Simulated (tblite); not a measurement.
# Geometry relaxation, with input and output: C4H12OSi2 (part 1 of 2)

The run: geometry relaxation of C4H12OSi2. Method and program: GFN2-xTB geometry optimisation, gas phase (tblite 0.8.0).

It belongs to a series of runs on one base structure; here: H on Si replaced by C2H5.

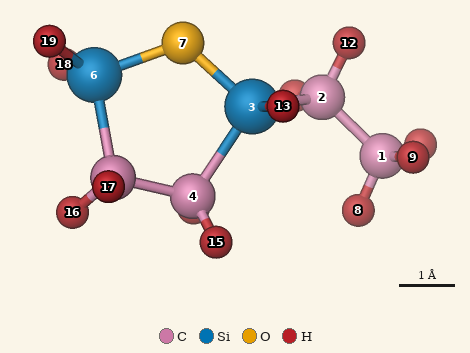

Fig. 1: The starting structure (ball-and-stick view, seen at a tilt; atoms are numbered from 1 in the order of the input).

**Input file**
```
{"job": {"kind": "relax", "xc": "GFN2-xTB", "basis": "xTB"}, "charge": 0, "multiplicity": 1}
C      2.903800     0.098300    -0.346000
C      1.843500     0.096600     0.751300
Si     0.237500    -0.732500     0.335000
C     -0.707800     0.251700    -1.091700
C     -2.233100     0.133900    -0.787700
Si    -2.477400     0.038700     1.122300
O     -0.952000    -0.604100     1.559300
H      2.543900     0.642800    -1.226300
H      3.167000    -0.919500    -0.650500
H      3.802900     0.596300     0.007500
H      1.645700     1.125300     1.060200
H      2.268000    -0.414000     1.639700
H      0.378300    -2.149200    -0.049000
H     -0.382300     1.289900    -1.025900
H     -0.451800    -0.143100    -2.067400
H     -2.787100     0.976800    -1.213900
H     -2.623100    -0.792700    -1.216200
H     -2.612400     1.395200     1.696100
H     -3.573600    -0.881000     1.495800
```

The first line tells a small driver script what to run in tblite; the rest is the geometry in Å.

Machine: 1 CPU thread, shared host.

Command:
```bash
OMP_NUM_THREADS=1 python <driver script> task.json out
```

**What the program printed**
```
step      E/eV     max force
  0    -606.37775    2.207
  1    -606.51278    0.993
  2    -606.56625    0.470
  3    -606.58517    0.456
  4    -606.60283    0.265
  5    -606.60947    0.201
  6    -606.62138    0.249
  7    -606.63299    0.358
  8    -606.64338    0.321
  9    -606.64951    0.164
 10    -606.65358    0.146
 11    -606.65681    0.115
 12    -606.65968    0.126
 13    -606.66152    0.091
 14    -606.66253    0.063
 15    -606.66322    0.060
 16    -606.66391    0.049
 17    -606.66456    0.058
 18    -606.66505    0.048
 19    -606.66541    0.040
 20    -606.66570    0.037
 21    -606.66597    0.035
 22    -606.66620    0.033
 23    -606.66639    0.035
 24    -606.66655    0.031
 25    -606.66668    0.024
 26    -606.66679    0.021
 27    -606.66688    0.024
 28    -606.66695    0.024
 29    -606.66702    0.022
 30    -606.66709    0.025
 31    -606.66716    0.021
 32    -606.66723    0.024
 33    -606.66729    0.020
 34    -606.66735    0.017
 35    -606.66739    0.015
 36    -606.66744    0.019
 37    -606.66750    0.018
 38    -606.66755    0.019
 39    -606.66761    0.020
 40    -606.66769    0.023
 41    -606.66779    0.031
 42    -606.66791    0.031
 43    -606.66800    0.021
 44    -606.66805    0.016
 45    -606.66809    0.015
 46    -606.66814    0.023
 47    -606.66820    0.023
 48    -606.66827    0.019
 49    -606.66832    0.015
 50    -606.66836    0.016
 51    -606.66839    0.017
 52    -606.66843    0.015
 53    -606.66846    0.011
 54    -606.66848    0.010
 55    -606.66849    0.010
 56    -606.66851    0.009
```

**Trajectory as extended XYZ (Å, eV, eV/Å), 26 of the 57 frames kept, from step=0 to step=56**
```
19
Properties=species:S:1:pos:R:3:forces:R:3 step=0 energy=-606.37775
C     2.9038    0.0983   -0.3460   -0.2360  -0.0010  -0.2240
C     1.8435    0.0966    0.7513    0.8540   0.0360   0.8990
Si    0.2375   -0.7325    0.3350   -2.1720   0.0720  -0.3840
C    -0.7078    0.2517   -1.0917   -0.1530  -0.7100   1.2320
C    -2.2331    0.1339   -0.7877    0.5520   0.1670   0.3210
Si   -2.4774    0.0387    1.1223    1.1220  -0.3460  -0.0090
O    -0.9520   -0.6041    1.5593   -0.3490   0.4650  -1.4100
H     2.5439    0.6428   -1.2263    0.0630  -0.1980   0.1770
H     3.1670   -0.9195   -0.6505   -0.1150   0.2300   0.0790
H     3.8029    0.5963    0.0075    0.0680  -0.0240  -0.0050
H     1.6457    1.1253    1.0602    0.0950   0.0140   0.0120
H     2.2680   -0.4140    1.6397   -0.1130   0.3010  -0.3440
H     0.3783   -2.1492   -0.0490   -0.0470   0.1050   0.2170
H    -0.3823    1.2899   -1.0259   -0.1690   0.0140  -0.1860
H    -0.4518   -0.1431   -2.0674   -0.1110   0.1260  -0.1830
H    -2.7871    0.9768   -1.2139    0.1070  -0.2470  -0.1000
H    -2.6231   -0.7927   -1.2162    0.0810   0.1820  -0.1330
H    -2.6124    1.3952    1.6961    0.0970  -0.3470   0.0210
H    -3.5736   -0.8810    1.4958    0.4260   0.1620   0.0220
19
Properties=species:S:1:pos:R:3:forces:R:3 step=2 energy=-606.56625
C     2.8991    0.0990   -0.3471   -0.1000   0.0140   0.1600
C     1.8539    0.0955    0.7692   -0.4090  -0.0470  -0.1220
Si    0.1839   -0.7269    0.3236    0.3050   0.0300  -0.1570
C    -0.7096    0.2327   -1.0621   -0.0310   0.0820  -0.1700
C    -2.2198    0.1370   -0.7773   -0.0300  -0.0390   0.0810
Si   -2.4456    0.0295    1.1216   -0.1170   0.1010  -0.1050
O    -0.9649   -0.5893    1.5142   -0.0700   0.0630  -0.2910
H     2.5440    0.6373   -1.2223   -0.0710  -0.0500   0.0180
H     3.1627   -0.9129   -0.6482   -0.0850   0.0260   0.0290
H     3.8039    0.5944    0.0056    0.0030  -0.0390  -0.0440
H     1.6501    1.1268    1.0617    0.1000   0.0250   0.0680
H     2.2685   -0.4076    1.6355    0.0960  -0.0260   0.1530
H     0.3751   -2.1450   -0.0405   -0.1420   0.1120   0.2040
H    -0.3897    1.2854   -1.0316   -0.1620  -0.2250  -0.0310
H    -0.4578   -0.1365   -2.0662   -0.1680   0.1300   0.2280
H    -2.7816    0.9674   -1.2171    0.1690  -0.1420  -0.0450
H    -2.6188   -0.7839   -1.2197    0.1100   0.1700  -0.0210
H    -2.6077    1.3808    1.6968    0.1460  -0.3050   0.0330
H    -3.5553   -0.8744    1.4963    0.4540   0.1190   0.0130
19
Properties=species:S:1:pos:R:3:forces:R:3 step=4 energy=-606.60283
C     2.8916    0.0998   -0.3396   -0.0650  -0.0160   0.0270
C     1.8393    0.0930    0.7715    0.0750   0.0560   0.0670
Si    0.1843   -0.7238    0.3113    0.2600   0.0300  -0.0390
C    -0.7136    0.2309   -1.0608   -0.0660   0.0520  -0.0730
C    -2.2169    0.1365   -0.7710   -0.0440   0.0050  -0.1150
Si   -2.4432    0.0330    1.1141   -0.0680   0.0880  -0.1430
O    -0.9702   -0.5825    1.4859    0.1280  -0.0680   0.0360
H     2.5397    0.6328   -1.2197   -0.0850  -0.0150   0.0310
H     3.1562   -0.9097   -0.6455   -0.0870  -0.0310   0.0460
H     3.8035    0.5915    0.0030   -0.0730  -0.0300   0.0120
H     1.6565    1.1284    1.0662    0.0050  -0.0050   0.0630
H     2.2718   -0.4060    1.6404   -0.0750   0.0150  -0.0040
H     0.3659   -2.1386   -0.0261   -0.1010  -0.0560   0.1270
H    -0.4005    1.2745   -1.0348   -0.0410   0.1110   0.0180
H    -0.4690   -0.1286   -2.0567   -0.0910  -0.0340  -0.1360
H    -2.7708    0.9580   -1.2212    0.0440   0.0680  -0.0870
H    -2.6118   -0.7736   -1.2225    0.0140  -0.0700  -0.0460
H    -2.5978    1.3608    1.7001    0.1070   0.0040   0.1310
H    -3.5248   -0.8672    1.4980    0.1640  -0.1040   0.0840
19
Properties=species:S:1:pos:R:3:forces:R:3 step=7 energy=-606.63299
C     2.8778    0.0983   -0.3309    0.0700  -0.0060  -0.0800
C     1.8391    0.1004    0.7829    0.0940   0.0460   0.0420
Si    0.2077   -0.7151    0.2954   -0.3570  -0.0070   0.0260
C    -0.7204    0.2353   -1.0710    0.1420  -0.0150  -0.0640
C    -2.2197    0.1369   -0.7846    0.0330   0.0240  -0.1190
Si   -2.4376    0.0437    1.0914    0.2630  -0.1150   0.1680
O    -0.9597   -0.5825    1.4600   -0.0020   0.0610   0.0060
H     2.5215    0.6263   -1.2119   -0.0770   0.0100   0.0230
H     3.1354   -0.9125   -0.6352   -0.0730  -0.0700   0.0380
H     3.7927    0.5848    0.0026    0.0220   0.0220   0.0110
H     1.6625    1.1322    1.0817   -0.0310   0.0920   0.0750
H     2.2647   -0.4039    1.6479   -0.0220  -0.0380   0.0760
H     0.3429   -2.1429    0.0065    0.0040  -0.0680   0.0340
H    -0.4172    1.2817   -1.0362    0.0060   0.0920  -0.0430
H    -0.4935   -0.1251   -2.0699    0.0090   0.0190  -0.1670
H    -2.7566    0.9618   -1.2411   -0.0860   0.0960  -0.1270
H    -2.6046   -0.7761   -1.2334   -0.0630  -0.0910  -0.0650
H    -2.5716    1.3461    1.7246    0.0720   0.1180   0.0910
H    -3.4731   -0.8800    1.5137   -0.0050  -0.1690   0.0740
19
Properties=species:S:1:pos:R:3:forces:R:3 step=9 energy=-606.64951
C     2.8721    0.0968   -0.3287    0.0150   0.0040   0.0190
C     1.8422    0.1080    0.7924   -0.1270  -0.0320  -0.0030
Si    0.2094   -0.7101    0.2862   -0.1590  -0.0350  -0.0200
C    -0.7178    0.2393   -1.0851    0.0310   0.0000  -0.0880
C    -2.2209    0.1385   -0.8015    0.0240   0.0190   0.0380
Si   -2.4229    0.0459    1.0855    0.0220  -0.0430   0.1470
O    -0.9505   -0.5803    1.4477   -0.0090   0.0710   0.1100
H     2.5038    0.6229   -1.2055   -0.0280   0.0070   0.0060
H     3.1165   -0.9194   -0.6258   -0.0390  -0.0370   0.0170
H     3.7868    0.5816    0.0027    0.0850   0.0260  -0.0370
H     1.6647    1.1399    1.0970   -0.0050   0.0280   0.0330
H     2.2579   -0.4050    1.6578   -0.0020  -0.0170   0.0410
H     0.3272   -2.1500    0.0310    0.0390   0.0200  -0.0080
H    -0.4275    1.2926   -1.0399    0.0390  -0.0410  -0.1030
H    -0.5089   -0.1215   -2.0901    0.1000   0.0930  -0.0780
H    -2.7522    0.9701   -1.2625   -0.0580  -0.0600  -0.0550
H    -2.6036   -0.7833   -1.2448   -0.0360   0.0670  -0.0180
H    -2.5485    1.3432    1.7471    0.0660   0.0000  -0.0150
H    -3.4375   -0.8998    1.5291    0.0420  -0.0710   0.0130
19
Properties=species:S:1:pos:R:3:forces:R:3 step=11 energy=-606.65681
C     2.8711    0.0964   -0.3271   -0.0580   0.0010   0.0680
C     1.8372    0.1089    0.7957   -0.0650  -0.0200  -0.0020
Si    0.2003   -0.7106    0.2827    0.0930   0.0160  -0.0110
C    -0.7153    0.2406   -1.0952   -0.0690  -0.0010  -0.0230
C    -2.2201    0.1404   -0.8051   -0.0160   0.0080   0.0680
Si   -2.4171    0.0439    1.0925   -0.0990   0.0380  -0.0430
O    -0.9468   -0.5755    1.4533    0.0470   0.0330   0.0930
H     2.4965    0.6224   -1.2028    0.0120  -0.0170   0.0290
H     3.1079   -0.9239   -0.6216   -0.0240   0.0310   0.0200
H     3.7898    0.5820    0.0003   -0.0010  -0.0260  -0.0510
H     1.6644    1.1435    1.1039   -0.0100  -0.0630  -0.0050
H     2.2545   -0.4063    1.6627   -0.0510   0.0160  -0.0340
H     0.3252   -2.1518    0.0376    0.0210   0.0280  -0.0170
H    -0.4273    1.2947   -1.0480    0.0500  -0.0520  -0.0900
H    -0.5065   -0.1148   -2.1033    0.0800   0.0750  -0.0240
H    -2.7553    0.9695   -1.2728   -0.0110  -0.0980   0.0230
H    -2.6062   -0.7820   -1.2494   -0.0030   0.0970   0.0280
H    -2.5369    1.3439    1.7536    0.0480  -0.0350  -0.0300
H    -3.4250   -0.9121    1.5353    0.0560  -0.0310   0.0010
19
Properties=species:S:1:pos:R:3:forces:R:3 step=13 energy=-606.66152
C     2.8667    0.0962   -0.3220   -0.0370  -0.0060   0.0110
C     1.8303    0.1087    0.7986    0.0430   0.0110  -0.0030
Si    0.1966   -0.7094    0.2794    0.0780   0.0360   0.0300
C    -0.7168    0.2409   -1.1034   -0.0120  -0.0060   0.0290
C    -2.2199    0.1424   -0.8041   -0.0050  -0.0020   0.0000
Si   -2.4159    0.0440    1.0950   -0.0050   0.0090  -0.0740
O    -0.9418   -0.5686    1.4599    0.0350   0.0390  -0.0190
H     2.4913    0.6205   -1.1985    0.0100  -0.0130   0.0240
H     3.0992   -0.9252   -0.6166   -0.0150   0.0300   0.0200
H     3.7913    0.5803   -0.0047   -0.0620  -0.0440  -0.0140
H     1.6634    1.1428    1.1093   -0.0410  -0.0420  -0.0070
H     2.2485   -0.4064    1.6648   -0.0640  -0.0060  -0.0230
H     0.3244   -2.1512    0.0423    0.0110   0.0250  -0.0280
H    -0.4246    1.2930   -1.0599    0.0390  -0.0050  -0.0360
H    -0.5008   -0.1048   -2.1145    0.0130   0.0110   0.0180
H    -2.7582    0.9633   -1.2795   -0.0210  -0.0070   0.0530
H    -2.6082   -0.7754   -1.2513   -0.0090  -0.0050   0.0380
H    -2.5247    1.3418    1.7573    0.0130  -0.0030  -0.0170
H    -3.4105   -0.9236    1.5403    0.0290  -0.0210  -0.0020
19
Properties=species:S:1:pos:R:3:forces:R:3 step=16 energy=-606.66391
C     2.8614    0.0953   -0.3192    0.0110  -0.0060  -0.0200
C     1.8297    0.1097    0.8000   -0.0230   0.0000   0.0100
Si    0.2008   -0.7053    0.2793   -0.0430   0.0000  -0.0230
C    -0.7169    0.2410   -1.1051    0.0340   0.0140  -0.0070
C    -2.2196    0.1429   -0.8048    0.0150  -0.0050  -0.0180
Si   -2.4140    0.0444    1.0903    0.0340  -0.0120   0.0330
O    -0.9363   -0.5604    1.4589    0.0060   0.0360  -0.0170
H     2.4882    0.6188   -1.1949   -0.0240   0.0120  -0.0240
H     3.0928   -0.9247   -0.6123   -0.0110  -0.0410  -0.0060
H     3.7867    0.5756   -0.0074    0.0170   0.0070   0.0280
H     1.6586    1.1403    1.1122   -0.0260   0.0320   0.0110
H     2.2397   -0.4082    1.6655   -0.0050  -0.0280   0.0310
H     0.3247   -2.1478    0.0424    0.0160   0.0250  -0.0300
H    -0.4202    1.2922   -1.0686    0.0110   0.0150   0.0070
H    -0.4983   -0.0999   -2.1173   -0.0090  -0.0390   0.0190
H    -2.7618    0.9611   -1.2777   -0.0180   0.0310   0.0280
H    -2.6101   -0.7743   -1.2489   -0.0030  -0.0390   0.0110
H    -2.5170    1.3398    1.7576   -0.0080   0.0040  -0.0200
H    -3.3982   -0.9312    1.5425    0.0240  -0.0070  -0.0120
19
Properties=species:S:1:pos:R:3:forces:R:3 step=18 energy=-606.66505
C     2.8594    0.0942   -0.3194    0.0030  -0.0020   0.0110
C     1.8285    0.1103    0.8012   -0.0390  -0.0050   0.0100
Si    0.2011   -0.7029    0.2785   -0.0180  -0.0030  -0.0440
C    -0.7147    0.2422   -1.1061   -0.0190   0.0180  -0.0280
C    -2.2185    0.1427   -0.8063   -0.0010   0.0000   0.0200
Si   -2.4111    0.0438    1.0897   -0.0010   0.0110   0.0220
O    -0.9321   -0.5530    1.4586    0.0140   0.0050   0.0210
H     2.4855    0.6188   -1.1948   -0.0120  -0.0040  -0.0090
H     3.0889   -0.9272   -0.6105   -0.0140  -0.0220  -0.0110
H     3.7849    0.5732   -0.0068    0.0260   0.0100   0.0180
H     1.6530    1.1406    1.1139    0.0060   0.0140   0.0080
H     2.2337   -0.4115    1.6675    0.0100   0.0010   0.0110
H     0.3270   -2.1437    0.0384    0.0080   0.0060  -0.0280
H    -0.4157    1.2931   -1.0730   -0.0100   0.0110   0.0150
H    -0.4966   -0.1007   -2.1171   -0.0040  -0.0470  -0.0010
H    -2.7659    0.9623   -1.2731    0.0170  -0.0050   0.0140
H    -2.6116   -0.7769   -1.2457    0.0270   0.0080  -0.0020
H    -2.5144    1.3399    1.7552   -0.0170   0.0040  -0.0160
H    -3.3913   -0.9360    1.5423    0.0260   0.0000  -0.0120
19
Properties=species:S:1:pos:R:3:forces:R:3 step=20 energy=-606.66570
C     2.8584    0.0935   -0.3188   -0.0080   0.0000   0.0210
C     1.8260    0.1104    0.8025    0.0060   0.0020  -0.0040
Si    0.1997   -0.7016    0.2755    0.0160   0.0050  -0.0080
C    -0.7146    0.2438   -1.1082   -0.0260   0.0000  -0.0090
C    -2.2178    0.1428   -0.8058   -0.0050   0.0050   0.0240
Si   -2.4091    0.0440    1.0907    0.0010   0.0110  -0.0020
O    -0.9289   -0.5484    1.4595    0.0160  -0.0080   0.0150
H     2.4833    0.6184   -1.1949    0.0090  -0.0190   0.0230
H     3.0857   -0.9296   -0.6100   -0.0150   0.0200   0.0010
H     3.7852    0.5723   -0.0054   -0.0110  -0.0120   0.0000
H     1.6503    1.1415    1.1154    0.0160  -0.0150   0.0010
H     2.2308   -0.4131    1.6691   -0.0040   0.0210  -0.0140
H     0.3288   -2.1412    0.0342    0.0000  -0.0080  -0.0280
H    -0.4139    1.2943   -1.0747   -0.0200   0.0030  -0.0010
H    -0.4960   -0.1041   -2.1172   -0.0100  -0.0250  -0.0100
H    -2.7672    0.9627   -1.2697    0.0170  -0.0130   0.0020
H    -2.6107   -0.7779   -1.2441    0.0290   0.0220  -0.0040
H    -2.5141    1.3405    1.7530   -0.0220   0.0170  -0.0040
H    -3.3858   -0.9390    1.5414    0.0130  -0.0070  -0.0040
19
Properties=species:S:1:pos:R:3:forces:R:3 step=22 energy=-606.66620
C     2.8571    0.0929   -0.3169   -0.0030  -0.0020   0.0050
C     1.8241    0.1106    0.8034    0.0230   0.0050  -0.0070
Si    0.1995   -0.7002    0.2723    0.0140   0.0000   0.0250
C    -0.7159    0.2451   -1.1104    0.0120  -0.0170   0.0150
C    -2.2175    0.1431   -0.8040    0.0060   0.0060   0.0000
Si   -2.4069    0.0448    1.0916    0.0170  -0.0020   0.0070
O    -0.9254   -0.5455    1.4602    0.0050  -0.0060  -0.0050
H     2.4819    0.6167   -1.1935    0.0120  -0.0060   0.0210
H     3.0819   -0.9304   -0.6096   -0.0060   0.0170   0.0110
H     3.7847    0.5708   -0.0041   -0.0180  -0.0170  -0.0030
H     1.6495    1.1415    1.1169    0.0110  -0.0100  -0.0010
H     2.2286   -0.4128    1.6699   -0.0070   0.0130  -0.0070
H     0.3299   -2.1397    0.0293   -0.0050  -0.0030  -0.0260
H    -0.4146    1.2954   -1.0760   -0.0210  -0.0070  -0.0240
H    -0.4970   -0.1086   -2.1177   -0.0210   0.0090  -0.0040
H    -2.7668    0.9624   -1.2672   -0.0060   0.0050  -0.0090
H    -2.6077   -0.7773   -1.2434    0.0050   0.0050  -0.0040
H    -2.5154    1.3419    1.7512   -0.0210   0.0220   0.0030
H    -3.3798   -0.9416    1.5406    0.0010  -0.0120   0.0040
19
Properties=species:S:1:pos:R:3:forces:R:3 step=25 energy=-606.66668
C     2.8557    0.0921   -0.3149    0.0080  -0.0020  -0.0080
C     1.8241    0.1113    0.8038   -0.0060   0.0000   0.0120
Si    0.2010   -0.6993    0.2717   -0.0020  -0.0060   0.0020
C    -0.7157    0.2446   -1.1109    0.0060  -0.0020   0.0040
C    -2.2166    0.1440   -0.8023    0.0000  -0.0030  -0.0030
Si   -2.4038    0.0457    1.0936   -0.0060   0.0020   0.0040
O    -0.9215   -0.5433    1.4611   -0.0060  -0.0020   0.0020
H     2.4817    0.6154   -1.1908   -0.0030   0.0200  -0.0130
H     3.0781   -0.9303   -0.6080    0.0070  -0.0230   0.0030
H     3.7833    0.5678   -0.0028    0.0190   0.0010   0.0080
H     1.6499    1.1412    1.1181    0.0040   0.0180   0.0000
H     2.2261   -0.4117    1.6704    0.0120  -0.0080   0.0190
H     0.3305   -2.1383    0.0212   -0.0050   0.0070  -0.0140
H    -0.4172    1.2956   -1.0803    0.0000  -0.0050  -0.0230
H    -0.5002   -0.1118   -2.1184   -0.0130   0.0140   0.0040
H    -2.7671    0.9627   -1.2655    0.0020   0.0020  -0.0040
H    -2.6048   -0.7763   -1.2429   -0.0140  -0.0050   0.0030
H    -2.5191    1.3454    1.7495   -0.0100  -0.0060  -0.0020
H    -3.3741   -0.9454    1.5402    0.0080   0.0000   0.0060
19
Properties=species:S:1:pos:R:3:forces:R:3 step=27 energy=-606.66688
C     2.8558    0.0915   -0.3146    0.0050  -0.0010   0.0020
C     1.8242    0.1117    0.8048    0.0020   0.0010   0.0090
Si    0.2016   -0.6994    0.2721   -0.0020   0.0070  -0.0090
C    -0.7151    0.2439   -1.1106   -0.0200   0.0100  -0.0100
C    -2.2162    0.1442   -0.8018   -0.0100  -0.0050   0.0050
Si   -2.4028    0.0460    1.0948   -0.0150   0.0030  -0.0120
O    -0.9203   -0.5426    1.4618   -0.0070  -0.0020   0.0050
H     2.4817    0.6162   -1.1902    0.0050   0.0060  -0.0010
H     3.0770   -0.9317   -0.6070    0.0040  -0.0070   0.0000
H     3.7839    0.5664   -0.0019    0.0130  -0.0030   0.0020
H     1.6505    1.1422    1.1184    0.0040   0.0070  -0.0020
H     2.2258   -0.4116    1.6718    0.0110   0.0000   0.0100
H     0.3305   -2.1373    0.0162   -0.0050   0.0030  -0.0070
H    -0.4183    1.2952   -1.0843    0.0120   0.0050  -0.0060
H    -0.5026   -0.1119   -2.1185   -0.0010  -0.0040  -0.0030
H    -2.7673    0.9630   -1.2652    0.0120  -0.0070   0.0020
H    -2.6048   -0.7762   -1.2425   -0.0130  -0.0010   0.0080
H    -2.5219    1.3468    1.7487   -0.0050  -0.0140  -0.0010
H    -3.3714   -0.9471    1.5406    0.0080   0.0030   0.0080
```

Time and hardware: the GFN2-xTB geometry optimisation behind this (19 atoms in its input) needed 0.35 s (wall time) on one thread of Arm Neoverse V2, with a peak memory of 0.18 GiB. The machine was shared, so the time is rough.
